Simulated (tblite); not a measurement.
# One shape, several levels: CH3NOS (SMILES NC(O)=S)

Wanted: a comparison of 3 runs (GFN1-xTB, IPEA1-xTB, GFN2-xTB) of CH3NOS. 

The results are computed with tblite 0.8.0.

31 further runs of the same task are left out: 31 set aside as unsound or not needed.

## (1) Starting point

CH3NOS: 7 atoms, total charge 0, spin state singlet. As SMILES, `NC(O)=S`. The N1–H6 distance was set to 1.308 Å, away from the relaxed value.

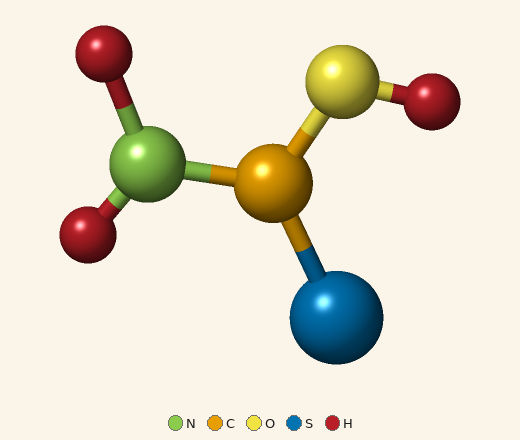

The structure, seen from a chosen angle (nitrogen green, carbon amber, oxygen yellow, sulfur blue, hydrogen red).

## (2) Energy and gradient at GFN1-xTB (run 1)

start.xyz

```xyz
7

N     -0.670835     0.712002    -0.053547
C     -0.237285    -0.545038     0.110603
O      1.091785    -0.667318     0.021603
S     -1.230285    -1.815578     0.395733
H     -1.655955     0.899662    -0.011247
H      0.181310     1.675700    -0.289080
H      1.341395    -1.593768     0.152043
```

calc.py

```python
import json
import numpy as np
from ase.io import read
from tblite.ase import TBLite
from ase.units import Debye

molecule = read("start.xyz")
start = molecule.get_positions()

molecule.calc = TBLite(
    method="GFN1-xTB",
    charge=0,
    multiplicity=1,
    accuracy=0.1,
    verbosity=0,
)
print(f"Potential energy: {molecule.get_potential_energy():.6f} eV")
print(f"Dipole: {np.linalg.norm(molecule.get_dipole_moment()) / Debye:.4f} D")
for a, q in zip(molecule, molecule.get_charges()):
    print(f"{a.symbol}{a.index + 1} {q:+.4f}")
print("Forces (eV/angstrom):")
for a, F in zip(molecule, molecule.get_forces()):
    print(f"{a.symbol:<2} {F[0]:11.6f} {F[1]:11.6f} {F[2]:11.6f}")
json.dump(dict(energy=molecule.get_potential_energy(), forces=molecule.get_forces().tolist(), dipole=molecule.get_dipole_moment().tolist(), charges=molecule.get_charges().tolist(),
               symbols=molecule.get_chemical_symbols(), start=start.tolist(), final=molecule.positions.tolist()), open("results.json", "w"))
```

Started as:

```sh
$ python calc.py
```

The log of the run:

```text
Potential energy: -415.703946 eV
Dipole: 2.6049 D
N1 -0.3876
C2 +0.4530
O3 -0.5137
S4 -0.3519
H5 +0.2315
H6 +0.2150
H7 +0.3538
Forces (eV/angstrom):
N     3.343299    3.820744   -0.917229
C    -0.338361   -0.209807    0.058342
O     0.505840    0.210693   -0.074599
S     0.034258    0.132399   -0.024144
H     0.123956    0.187250   -0.046660
H    -3.589739   -4.050510    0.984258
H    -0.079254   -0.090769    0.020032
```

Run time: 1.1 s. Hardware: 1 thread of Intel Xeon at 2.70GHz, shared host.

## (3) Energy and forces at IPEA1-xTB (run 2)

run.py

```python
import json
import numpy as np
from ase import Atoms
from tblite.ase import TBLite
from ase.units import Debye

molecule = Atoms(
    symbols=["N", "C", "O", "S", "H", "H", "H"],
    positions=[
        [-0.670835, 0.712002, -0.053547],
        [-0.237285, -0.545038, 0.110603],
        [1.091785, -0.667318, 0.021603],
        [-1.230285, -1.815578, 0.395733],
        [-1.655955, 0.899662, -0.011247],
        [0.181310, 1.675700, -0.289080],
        [1.341395, -1.593768, 0.152043],
    ],
)
start = molecule.get_positions()

molecule.calc = TBLite(method="IPEA1-xTB", accuracy=0.1, spin_polarization=1.0)
print(f"E: {molecule.get_potential_energy():.6f} eV")
print(f"Dipole: {np.linalg.norm(molecule.get_dipole_moment()) / Debye:.4f} D")
print("Charges:", np.round(molecule.get_charges(), 4))
print("Forces (eV/angstrom):")
for a, F in zip(molecule, molecule.get_forces()):
    print(f"{a.symbol:<2} {F[0]:11.6f} {F[1]:11.6f} {F[2]:11.6f}")
json.dump(dict(energy=molecule.get_potential_energy(), forces=molecule.get_forces().tolist(), dipole=molecule.get_dipole_moment().tolist(), charges=molecule.get_charges().tolist(),
               symbols=molecule.get_chemical_symbols(), start=start.tolist(), final=molecule.positions.tolist()), open("results.json", "w"))
```

Started as:

```sh
$ python run.py
```

The log of the run:

```text
------------------------------------------------------------
  cycle        total energy    energy error   density error
------------------------------------------------------------
      1     -15.92715340598  -1.6065213E+01   3.9066180E-01
      2     -16.06195164061  -1.3479823E-01   2.5265884E-01
      3     -16.24779515637  -1.8584352E-01   1.5376223E-01
      4     -16.33275836788  -8.4963212E-02   3.2910454E-02
      5     -16.33493868690  -2.1803190E-03   1.3192385E-02
      6     -16.33568750300  -7.4881611E-04   2.8592857E-03
      7     -16.33573789879  -5.0395783E-05   5.4425201E-04
      8     -16.33573849426  -5.9547595E-07   1.3999032E-04
      9     -16.33573846393   3.0329250E-08   1.0409626E-04
     10     -16.33573853065  -6.6719771E-08   1.5974526E-05
     11     -16.33573853239  -1.7326478E-09   9.2672158E-07
------------------------------------------------------------

 total:                                   0.011 sec
E: -444.518087 eV
Dipole: 4.0264 D
Charges: [-0.2471  0.2078 -0.2697 -0.3797  0.2241  0.205   0.2595]
Forces (eV/angstrom):
N     5.065421    3.575717   -1.039637
C     1.901794    1.800622   -0.444933
O    -1.521733   -0.245042    0.166262
S    -0.492863   -0.456431    0.114665
H    -0.123300    0.499512   -0.077685
H    -4.954236   -5.317319    1.316390
H     0.124918    0.142941   -0.035061
```

Wall time 0.35 s (1 thread of Intel Xeon at 2.70GHz, shared host).

## (4) Energy and forces at GFN2-xTB (run 3)

calc.py

```python
import json
import numpy as np
from tblite.interface import Calculator
from tblite.interface import symbols_to_numbers

geometry = """
N     -0.670835     0.712002    -0.053547
C     -0.237285    -0.545038     0.110603
O      1.091785    -0.667318     0.021603
S     -1.230285    -1.815578     0.395733
H     -1.655955     0.899662    -0.011247
H      0.181310     1.675700    -0.289080
H      1.341395    -1.593768     0.152043
"""
lines = [l.split() for l in geometry.strip().splitlines()]
symbols = [l[0] for l in lines]
numbers = np.array(symbols_to_numbers(symbols))
positions = np.array([l[1:4] for l in lines], float) / 0.529177210903

calculator = Calculator("GFN2-xTB", numbers, positions, charge=0, uhf=0)
calculator.set("verbosity", 0)
calculator.set("accuracy", 0.1)
sp = calculator.singlepoint()

print(f"Total energy: {sp.get('energy') * 627.5095:.8f} kcal/mol")
eps = np.atleast_2d(sp.get("orbital-energies")) * 27.211386
occ = np.atleast_2d(sp.get("orbital-occupations"))
filled = occ.sum(axis=0) if eps.shape[0] == 1 else occ[0]
homo = np.nonzero(filled > 0.5)[0].max()
print("  MO   occupation   energy/eV")
for i in range(max(0, homo - 4), min(eps.shape[1], homo + 5)):
    print(f"{i + 1:4d} {filled[i]:10.4f} {eps[0, i]:12.4f}")
mu = sp.get("dipole") * 2.541746
print(f"dipole: {np.linalg.norm(mu):.4f} D, components " + " ".join(f"{c:.4f}" for c in mu))
q = sp.get("charges")
g = sp.get("gradient")
print("atom     charge      dE/dx        dE/dy        dE/dz   (Eh/bohr)")
for i, s in enumerate(symbols):
    print(f"{s:<2}{i + 1:<3} {q[i]:9.4f} {g[i, 0]:12.7f} {g[i, 1]:12.7f} {g[i, 2]:12.7f}")
print(f"gradient norm {np.linalg.norm(g):.6f} Eh/bohr")
out = {k: np.asarray(sp.get(k)).tolist() for k in ("energy", "gradient", "charges", "dipole", "orbital-energies", "orbital-occupations")}
out.update(symbols=symbols, positions=(positions * 0.529177210903).tolist())
json.dump(out, open("results.json", "w"))
```

Started as:

```sh
$ python calc.py
```

The log of the run:

```text
Total energy: -8699.99190455 kcal/mol
  MO   occupation   energy/eV
   8     2.0000     -14.7368
   9     2.0000     -12.9659
  10     2.0000     -12.7337
  11     2.0000     -10.4085
  12     2.0000      -9.7279
  13     0.0000      -6.8064
  14     0.0000      -5.9324
  15     0.0000      -3.6109
  16     0.0000       0.0018
dipole: 4.0235 D, components 1.8377 3.5024 -0.7376
atom     charge      dE/dx        dE/dy        dE/dz   (Eh/bohr)
N 1     -0.2170   -0.0543116   -0.0486222    0.0128466
C 2      0.2858   -0.0041319   -0.0144420    0.0027027
O 3     -0.3673   -0.0007624    0.0011382   -0.0001277
S 4     -0.4311    0.0023348   -0.0004492   -0.0001340
H 5      0.2079   -0.0016736   -0.0042759    0.0008911
H 6      0.1831    0.0587605    0.0665216   -0.0161794
H 7      0.3386   -0.0002157    0.0001295    0.0000008
gradient norm 0.117818 Eh/bohr
```

It took 0.18 s on 1 thread of Intel Xeon at 2.70GHz, shared host.

## (5) The series

```csv
run,level,spin polarization,energy (Eh),dipole moment (D),largest force (eV/Å),wall time
1,GFN1-xTB,–,-15.276838,2.60,5.501,1.1 s
2,IPEA1-xTB,1,-16.335738,4.03,7.386,0.35 s
3,GFN2-xTB,–,-13.864319,4.02,4.639,0.18 s
```

## (6) Results

```
                       quantity         value
            run 3: total energy  -13.86432 Eh
           run 3: dipole moment        4.02 D
             run 3: HOMO energy      -9.73 eV
             run 3: LUMO energy      -6.81 eV
           run 3: HOMO–LUMO gap       2.92 eV
run 3: largest force on an atom    4.639 eV/Å
```

In words: The dipole moment (its size) runs from 2.60 D (GFN1-xTB) to 4.03 D (IPEA1-xTB). Force-field and semi-empirical energies have zeros of their own, so their totals don't compare. All runs together took 1.6 s, the longest 1.1 s.
